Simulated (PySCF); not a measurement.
Input file:

```
{"job": {"kind": "nmr", "xc": "PBE0", "basis": "pcSseg-1"}, "charge": 0, "multiplicity": 1}
C      2.796095    -0.206546     0.016489
P      1.112421    -0.094184    -0.186801
C      0.405056     1.399884     0.602442
C     -1.094829     1.368876     0.274051
C     -1.386933     0.078183    -0.509105
C     -1.285802    -1.151035     0.409498
C      0.195201    -1.373576     0.750365
C     -0.245657    -0.061617    -1.503410
H      3.177254    -1.155927    -0.354058
H      3.305317     0.633322    -0.452035
H      0.899828     2.293157     0.215857
H      0.614874     1.348321     1.673113
H     -1.365001     2.227371    -0.344245
H     -1.701865     1.410975     1.179337
H     -2.374057     0.127639    -0.976393
H     -1.687939    -2.019788    -0.115674
H     -1.884631    -1.004974     1.309552
H      0.419371    -1.242727     1.811315
H      0.546025    -2.366924     0.463264
H     -0.294520    -0.982885    -2.084428
H     -0.159130     0.789396    -2.179606
```

Launched as:

```sh
OMP_NUM_THREADS=1 python probes_run.py task.json out
```

Geometry: GFN2-xTB.

The calculation used PBE0/pcSseg-1, SCF density, gas phase, non-relativistic (PySCF).

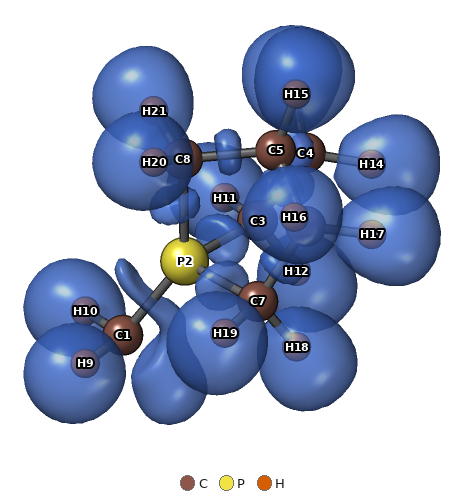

C7H13P. Isosurface of the ELF at 0.85 (blue), seen at an oblique angle. Core shells and regions of very low density are left out.

Question: What do the ELF domains correspond to?

Answer: The surface consists of five regions between bonded C–C atoms (shared pairs), three regions between bonded C–P atoms (shared pairs), 13 regions around hydrogen nuclei and one region on C in which the atom's valence shell and bonds are merged. Along the contacts the grid gives the following. C–C (1.52 Å): the ELF peaks at about 0.95 between the atoms (a shared electron pair). C–P (1.70 Å): the ELF peaks at about 0.90 between the atoms, as expected for a covalent bond.

Run time: the PBE0/pcSseg-1 NMR shielding run behind this (21 atoms in its input) needed 79 s on one thread of Arm Neoverse N1, with a peak memory of 0.86 GiB. The host was shared with other jobs.
